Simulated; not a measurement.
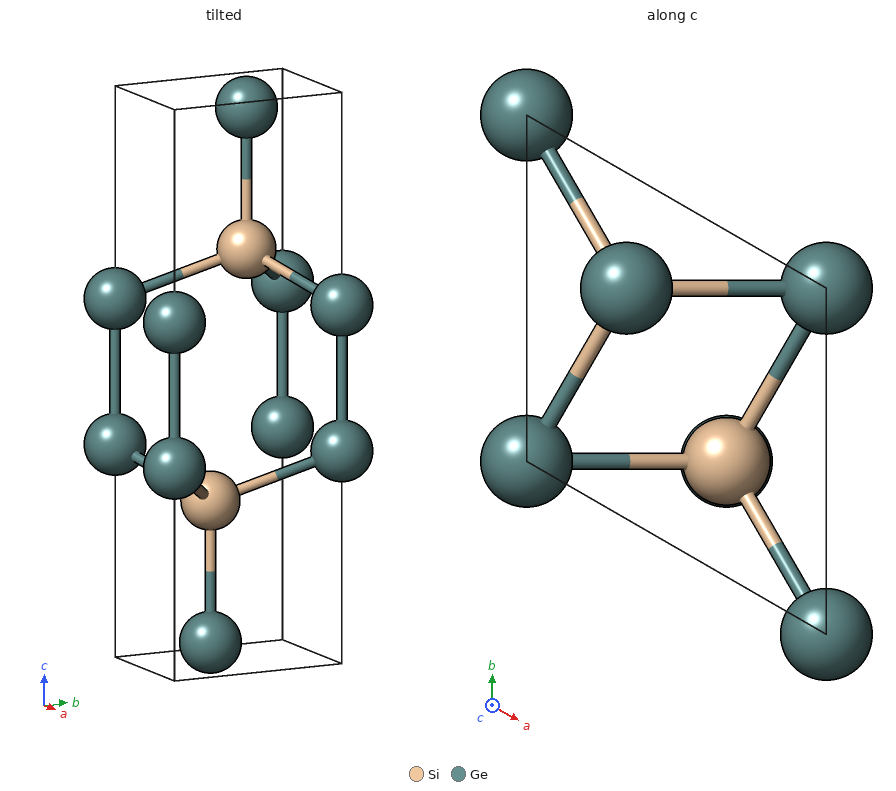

View slightly off an axis and along the c axis, drawn as a ball-and-stick model. Atoms at the boundary of the conventional unit cell (the box) are drawn once for each face, edge or corner they touch.

SiGe2, space group P-3m1 (No. 164), a = 3.95 Å, b = 3.95 Å, c = 9.66 Å, α = 90.00°, β = 90.00°, γ = 120.00°.

Computational set-up: unnamed code, difference of finished runs, DFT, HSE06, plane waves, PAW, 420 eV cutoff.

**What does the calculation say: metal or gapped?**

A semiconductor at this level, with a gap of 1.04 eV.

The cell started as a structure type filled with these elements by a generator (whether the compound takes this form wasn't checked). Earlier steps of the study may have refined or changed the cell and positions. The program was used for an electronic-structure calculation on it.
